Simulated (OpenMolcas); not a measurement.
**Excited-state calculation, with input and output: CBr2F2 (part 1 of 4)**

CBr2F2, SMILES FC(F)(Br)Br, computed with CASPT2/ANO-RCC-VDZP, DKH2 (OpenMolcas 26.06).

The geometry comes from this level: PBE0-D4/def2-TZVP.

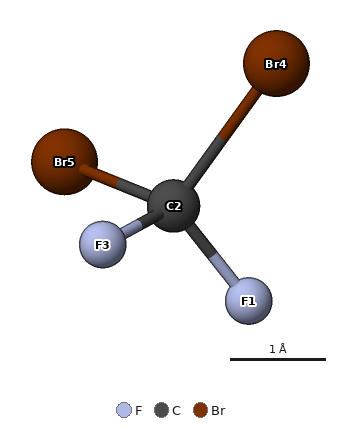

*The structure (ball-and-stick view, seen at a tilt; atoms are numbered from 1 in the order of the input).*

Bond lengths as drawn: Br–C 1.93 Å and C–F 1.32 Å.

**Input**
```
&gateway
 coord
 5
 bohr
 F     -1.83379023    -0.21429494     1.86383688
 C      0.00907069    -0.16554001     0.17177610
 F      1.72872146    -1.85457722     0.84395169
 Br    -1.34038274    -1.06051430    -3.10311927
 Br     1.53067816     3.15565366     0.14550891
 basis=ANO-RCC-VDZP
 group=NoSym
 ricd

&seward

&rasscf
 fileorb=$CurrDir/step2.RasOrb
 spin=1
 nactel=10 0 0
 inactive=42
 ras2=9
 ciroot=3 3 1
 orblisting=Nothing
 orbappear=Compact

&caspt2
 multistate=all
 imaginary=0.2

&rassi
 nrofjobiphs=1 all
 iphnames
 JOBMIX
 ejob
```

Launch command:
```bash
export MOLCAS_MEM=1860
pymolcas step3.inp > step3.log
```

**Output**
```
--- Start Module: gateway ---

                                              &GATEWAY

                       available to each process: 1.9 GB of memory, 1 thread

++    Symmetry information:
      ---------------------

                    Character Table for C1

                             E
                    a        1  x, y, xy, Rz, z, xz, Ry, yz, Rx, I
--

++    Basis set information:
      ----------------------

      Basis set label: F.ANO-RCC...3S2P1D.

      Electronic valence basis set:
      ------------------
      Associated Effective Charge   9.000000 au
      Associated Actual Charge      9.000000 au
      Nuclear Model: Point charge

      Shell  nPrim  nBasis  Cartesian Spherical Contaminant
         s      14       3        X
         p       9       2        X
         d       4       1                 X

      Basis set label: C.ANO-RCC...3S2P1D.

      Electronic valence basis set:
      ------------------
      Associated Effective Charge   6.000000 au
      Associated Actual Charge      6.000000 au
      Nuclear Model: Point charge

      Shell  nPrim  nBasis  Cartesian Spherical Contaminant
         s      14       3        X
         p       9       2        X
         d       4       1                 X

      Basis set label: F.ANO-RCC...3S2P1D.

      Electronic valence basis set:
      ------------------
      Associated Effective Charge   9.000000 au
      Associated Actual Charge      9.000000 au
      Nuclear Model: Point charge

      Shell  nPrim  nBasis  Cartesian Spherical Contaminant
         s      14       3        X
         p       9       2        X
         d       4       1                 X

      Basis set label: BR.ANO-RCC...5S4P2D.

      Electronic valence basis set:
      ------------------
      Associated Effective Charge  35.000000 au
      Associated Actual Charge     35.000000 au
      Nuclear Model: Point charge

      Shell  nPrim  nBasis  Cartesian Spherical Contaminant
         s      20       5        X
         p      17       4        X
         d      11       2                 X
--

++    Molecular structure info:
      -------------------------

                    ************************************************
                    **** Cartesian Coordinates / bohr, angstrom ****
                    ************************************************

     Center  Label                x              y              z                     x              y              z
        1      F1              -1.833790      -0.214295       1.863837             -0.970400      -0.113400       0.986300
        2      C2               0.009071      -0.165540       0.171776              0.004800      -0.087600       0.090900
        3      F3               1.728721      -1.854577       0.843952              0.914800      -0.981400       0.446600
        4      BR4             -1.340383      -1.060514      -3.103119             -0.709300      -0.561200      -1.642100
        5      BR5              1.530678       3.155654       0.145509              0.810000       1.669900       0.077000

                    ***************************************
                    *    InterNuclear Distances / bohr    *
                    ***************************************

               1 F1            2 C2            3 F3            4 BR4           5 BR5
    1 F1       0.000000
    2 C2       2.502316        0.000000
    3 F3       4.052429        2.502372        0.000000
    4 BR4      5.062627        3.653347        5.062539        0.000000
    5 BR5      5.062495        3.653260        5.062554        6.047532        0.000000

                    *******************************************
                    *    InterNuclear Distances / angstrom    *
                    *******************************************

               1 F1            2 C2            3 F3            4 BR4           5 BR5
    1 F1       0.000000
    2 C2       1.324168        0.000000
    3 F3       2.144453        1.324198        0.000000
    4 BR4      2.679027        1.933268        2.678981        0.000000
    5 BR5      2.678957        1.933222        2.678988        3.200216        0.000000

                    **************************************
                    *    Valence Bond Angles / degree    *
                    **************************************
                          Atom centers                 Phi
                      1 F1       2 C2       3 F3       108.14
--

            Nuclear Potential Energy            629.56019739 au

--- Stop Module: gateway /rc=_RC_ALL_IS_WELL_ ---
--- Module gateway spent 2 seconds ---

--- Start Module: seward ---

                                              &SEWARD

                       available to each process: 1.9 GB of memory, 1 thread

               SEWARD will generate:
                  Multipole Moment integrals up to order  2
                  Kinetic Energy integrals
                  Nuclear Attraction integrals (point charge)
                  One-Electron Hamiltonian integrals
                  Velocity integrals
                  Relativistic Douglas-Kroll-Hess integrals:
                    - Parametrization         : EXP
                    - DKH order of Hamiltonian: 2
                    - DKH order of Properties : 0
                         - multipole moment operators
                         - electric potential operators
                         - contact operators
                  Orbital angular momentum around (  0.0632   0.5969  -0.8656 )
                  Velocity quadrupole around (  0.0632   0.5969  -0.8656 )
                  Atomic mean-field integrals
                  RI decomposed two-electron repulsion integrals stored Cholesky style
                   - acCD auxiliary basis
                   - CD Threshold:   1.00E-04

                   Integrals are discarded if absolute value <: 1.00E-14
                   Integral cutoff threshold is set to       <: 1.00E-16

            Nuclear Potential Energy            629.56019739 au

      Basis set specifications :
      Symmetry species         a
      Basis functions           96

--- Stop Module: seward /rc=_RC_ALL_IS_WELL_ ---
--- Module seward spent 4 seconds ---

--- Start Module: rasscf ---

                                              &RASSCF

                       available to each process: 1.9 GB of memory, 1 thread

      Header of the ONEINT file:
      --------------------------

      OrdInt status: non-squared

      Cartesian coordinates in angstrom:
      -----------------------------------------------------
      No.  Label        X            Y            Z
      -----------------------------------------------------
       1   F1        -0.97040000  -0.11340000   0.98630000
       2   C2         0.00480000  -0.08760000   0.09090000
       3   F3         0.91480000  -0.98140000   0.44660000
       4   BR4       -0.70930000  -0.56120000  -1.64210000
       5   BR5        0.81000000   1.66990000   0.07700000
      -----------------------------------------------------
      Nuclear repulsion energy =  629.56019739

++    Wave function specifications:
      -----------------------------

      Number of closed shell electrons          84
      Number of electrons in active shells      10
      Max number of holes in RAS1 space          0
      Max nr of electrons in RAS3 space          0
      Number of inactive orbitals               42
      Number of active orbitals                  9
      Number of secondary orbitals              45
      Spin quantum number                      0.0
      State symmetry                             1
--

++    Orbital specifications:
      -----------------------

      Symmetry species                           1
                                                 a
      Frozen orbitals                            0
      Inactive orbitals                         42
      Active orbitals                            9
      RAS1 orbitals                              0
      RAS2 orbitals                              9
      RAS3 orbitals                              0
      Secondary orbitals                        45
      Deleted orbitals                           0
      Number of basis functions                 96
--

++    CI expansion specifications:
      ----------------------------

      Number of CSFs                          5292
      Number of spin combinations             8001
      Number of determinants                 15876
      Number of root(s) required                 3
      Root chosen for geometry opt.              3
      CI roots used                              1     2     3
      weights                                0.333 0.333 0.333
      highest root included in the CI            3
      max. size of the explicit Hamiltonian    200
--

++    Optimization specifications:
      ----------------------------

      RASSCF algorithm: LK RI/DF
      Maximum number of macro iterations       200
      Maximum number of SX iterations          100
      Threshold for RASSCF energy            1.000E-08
      Threshold for max MO rotation          1.000E-01
      Threshold for max BLB element          1.000E-04
      Level shift parameter                  5.000E-01
      Make Quasi-Newton update
--

      The MO-coefficients are taken from the file:
      step2.RasOrb
      Title: RASSCF average (pseudo-natural) orbitals

      Total molecular charge    0.00

      ************************************************************************************************************************
      *                                            Wave function control section                                             *
      ************************************************************************************************************************

                                         RASSCF iterations: Energy and convergence statistics
                                         ----------------------------------------------------

          iter iter root      energy       change     param      element    value   shift minimum  type update hh:mm:ss
 Nr of preliminary CI iterations:   5
      Total energies have been shifted. Add                -5000.00 au
        1   1    5    0  -445.54075309    0.00E+00   4.39E-04   48  78 1  9.13E-05   0.34   0.00    SX    NO    0:00:00
        2   1    5    0  -445.54075333   -2.45E-07*  1.30E-04   48  64 1  3.44E-05   0.34   0.00    SX    NO    0:00:00
        3   1    4    0  -445.54075336   -3.20E-08* -7.69E-05   48  54 1 -1.59E-05   0.34   0.00    SX    NO    0:00:00
        4   7    5    0  -445.54075556   -2.20E-06*  1.71E-04   46  55 1  4.77E-05   0.34   0.00    SX    NO    0:00:00
        5   4    4    0  -445.54075564   -7.70E-08*  2.92E-04   42  58 1  3.31E-05   0.34   1.90    QN   YES    0:00:00
        6   5    4    0  -445.54075568   -4.26E-08*  5.75E-05   43  54 1  2.33E-05   0.34   0.86    QN   YES    0:00:00
        7   1    4    0  -445.54075569   -5.84E-09  -6.14E-05   42  58 1  1.05E-05   0.34   1.32    QN   YES    0:00:00
      Convergence after  7 iterations
        8   3    4    0  -445.54075569   -1.99E-09  -6.14E-05   42  58 1  7.46E-06   0.34   1.32    QN   YES    0:00:00

      ************************************************************************************************************************
                                                      Wave function printout:
                       occupation of active orbitals, and spin coupling of open shells (u,d: Spin up or down)
      ************************************************************************************************************************

      Note: transformation to natural orbitals
      has been made, which may change the order of the CSFs.

      printout of CI-coefficients larger than  0.05 for root  1
      energy=   -5445.687164
      conf/sym  111111111     Coeff  Weight
             1  222220000   0.96519 0.93158
            96  2u222d000   0.11305 0.01278
           136  u2222d000   0.07068 0.00500
           138  u22220d00  -0.06441 0.00415
           526  202222000  -0.07979 0.00637
           577  ud222ud00   0.08121 0.00660
           629  022220200  -0.08877 0.00788

      printout of CI-coefficients larger than  0.05 for root  2
      energy=   -5445.472222
      conf/sym  111111111     Coeff  Weight
             2  2222ud000  -0.95719 0.91622
            58  22u220d00   0.16241 0.02638
            97  2u22d2000   0.06036 0.00364
           117  2u22du00d   0.06513 0.00424
           476  u2d222000   0.06665 0.00444
           578  ud22u2d00  -0.05393 0.00291
           630  0222ud200   0.07966 0.00635

      printout of CI-coefficients larger than  0.05 for root  3
      energy=   -5445.462882
      conf/sym  111111111     Coeff  Weight
            16  222u2d000   0.97418 0.94903
            18  222u20d00  -0.05153 0.00266
           276  2u2d22000  -0.07810 0.00610
           296  2u2d2u00d  -0.06716 0.00451
           326  u22d22000  -0.06397 0.00409
          1471  ud2u22d00   0.05180 0.00268
          1547  022u2d200  -0.08321 0.00692

      Natural orbitals and occupation numbers for root  1
      sym 1:   1.961346   1.955963   1.990632   1.998544   1.996351   0.045948   0.038017   0.010942   0.002257

      Natural orbitals and occupation numbers for root  2
      sym 1:   1.962801   1.979664   1.948907   1.999668   1.049419   0.969765   0.064410   0.013664   0.011702

      Natural orbitals and occupation numbers for root  3
      sym 1:   1.963163   1.985098   1.990728   1.000000   1.998695   1.001129   0.036364   0.011186   0.013638

      ************************************************************************************************************************
      *                                                    Final results                                                     *
      ************************************************************************************************************************

++    Final optimization conditions:
      ------------------------------

      Average CI energy                           -5445.54075569
      RASSCF energy for state  3                  -5445.46288180
      Super-CI energy                                -0.00000000
      RASSCF energy change                            0.00000000
      Max change in MO coefficients               8.852E-05
      Max non-diagonal density matrix element    -6.141E-05
      Maximum BLB matrix element                  7.460E-06
      (orbital pair  42,  58 in symmetry   1)
      Norm of electronic gradient            6.736E-02
--

      Final state energy(ies):
      ------------------------

::    RASSCF root number  1 Total energy:  -5445.68716356
::    RASSCF root number  2 Total energy:  -5445.47222170
::    RASSCF root number  3 Total energy:  -5445.46288180
      Von Neumann Entropy (Root   1) =  0.35535

      Mulliken population analysis for root number:  1
      -----------------------------------------------

++    Molecular charges:
      ------------------

      Mulliken charges per centre
      ---------------------------

                F1      C2      F3      BR4     BR5
      Total    9.2496  5.5129  9.2496 34.9942 34.9937

      N-E     -0.2496  0.4871 -0.2496  0.0058  0.0063

      Total electronic charge=   94.000000

      Total            charge=   -0.000000
--

      Expectation values of various properties for root number:  1
      -----------------------------------------------------------

++    Molecular properties:
      ---------------------

      Charge (e):
                      =   -0.0000
      Dipole Moment (debye):
      Origin of the operator (angstrom)=    0.0334    0.3159   -0.4581
                   X=  1.0003E-01               Y=  8.1299E-01               Z= -9.5760E-01           Total=  1.2601E+00
      Quadrupole Moment (debye*angstrom):
      Origin of the operator (angstrom)=    0.0334    0.3159   -0.4581
                  XX= -5.2957E+01              XY=  2.2203E+00              XZ=  1.4985E+00              YY= -5.0713E+01
                  YZ=  1.8118E+00              ZZ= -5.2087E+01
      In traceless form (debye*angstrom)
                  XX= -1.5574E+00              XY=  3.3305E+00              XZ=  2.2477E+00              YY=  1.8093E+00
                  YZ=  2.7178E+00              ZZ= -2.5183E-01
--
```

Run time: the OpenMolcas run behind this (5 atoms in its input) took 32 s on one thread of Arm Neoverse V2. The host was shared with other jobs.
